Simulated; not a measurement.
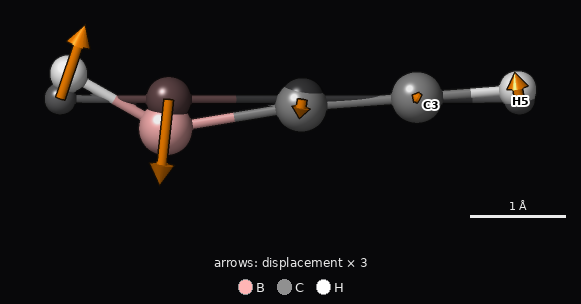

This is a relaxation of C2H2B (multiplicity 2). The starting structure is drawn faded, the final one solid; orange arrows show the displacements, magnified 3 times. The two geometries are superimposed by the best rigid fit.

Style: ball-and-stick. Shown face on.

Computed with an electronic-structure code, UKS PBE0-D4/def2-TZVP. (force threshold 0.005 eV/Å; at most 200 steps)

**What did the optimiser do to the structure, and how much energy did it gain?**

The energy falls by 0.083 eV in 15 accepted moves (17 points after the start). Largest force component: 0.98 eV/Å at the start, 0.00058 eV/Å at the end. The line search rejected the trial steps at points 7, 11 of the run, counted from 0. The atom that moves furthest after the best rigid fit is the B atom (0.31 Å). Largest moves by element: B 0.31 Å, H 0.28 Å, C 0.07 Å. Some distances before and after: B–C 1.407 → 1.447 Å, B–H 1.144 → 1.181 Å, C–C 1.237 → 1.221 Å, C–H 1.050 → 1.066 Å. Bond angles that change, for instance: C–B–H 179.7° → 140.7°, B–C–C 179.7° → 174.8°. The run took of the order of 4 core-minutes on a shared host.
